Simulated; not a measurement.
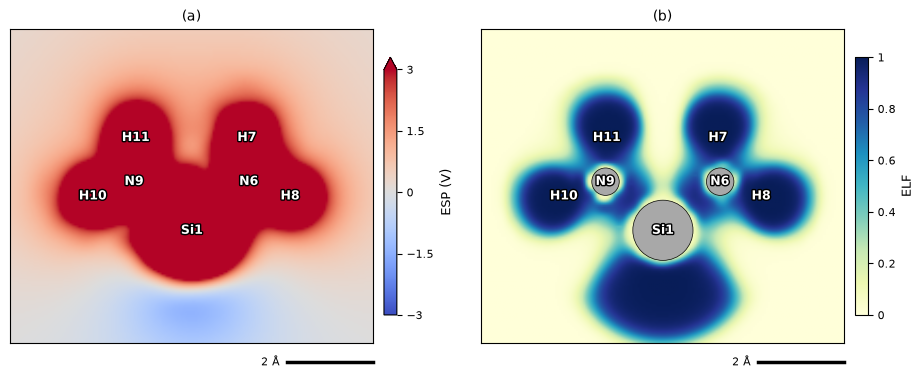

Figure. H4N2Si···NH3. (a) molecular electrostatic potential; (b) ELF on the plane of atoms Si1, N9 and H11. Grey discs cover the atomic cores in the ELF map.

These are results of RKS PBE-D4/6-31G* in the program, not measurements.

Input

```
crystal:
  periodic: [false, false, false]
  atoms:
    - { symbol: Si, position_ang: [-0.842274, 0.043455, 0.586112] }
    - { symbol: H, position_ang: [1.655271, 0.064178, 1.513423] }
    - { symbol: "N", position_ang: [2.182883, -0.001738, 0.617393] }
    - { symbol: H, position_ang: [1.839005, -0.86123, 0.1635] }
    - { symbol: H, position_ang: [1.822913, 0.773284, 0.039963] }
    - { symbol: "N", position_ang: [-0.75145, 1.33399, -0.592943] }
    - { symbol: H, position_ang: [-0.767112, 1.255539, -1.611] }
    - { symbol: H, position_ang: [-0.78318, 2.305325, -0.285506] }
    - { symbol: "N", position_ang: [-0.891976, -1.326952, -0.494228] }
    - { symbol: H, position_ang: [-1.024596, -2.265131, -0.119127] }
    - { symbol: H, position_ang: [-0.904784, -1.320718, -1.517287] }
basis:
  gaussian: { orbitals: "6-31G*" }
hamiltonian:
  xc: pbe
  dispersion: d4
relax:
  f_tol: 0.03
  max_steps: 50
output:
  orbitals: {}
```

Command:

```sh
dft run input.yaml --threads 1 --pin off --max-ram 2048MiB --backend cpu --events-out ev --progress --plain --runs-dir out
```

The fields are those of the run's last geometry, not of the input's.

Question: Interpret the plot.

Answer: The section cuts through Si, N and H sites. Si–N (1.75 Å): the ELF peaks at about 0.90 between the atoms: a shared but strongly polarised pair. N–H (1.02 Å): the ELF climbs to about 1 towards the hydrogen, as it does in any bond to H (an ordinary covalent bond to hydrogen). The ELF also peaks beside Si1, away from the bonds: lone-pair regions. Outside the dense part of the complex the potential is most negative (−1.4 V) near Si1.

Cost: the PBE-D4/6-31G* relaxation behind this (11 atoms in its input) took 22 s (wall time) on one thread of Arm Neoverse V1, with a peak memory of 0.12 GiB. The host was shared, so the time is rough. The program was a development build.
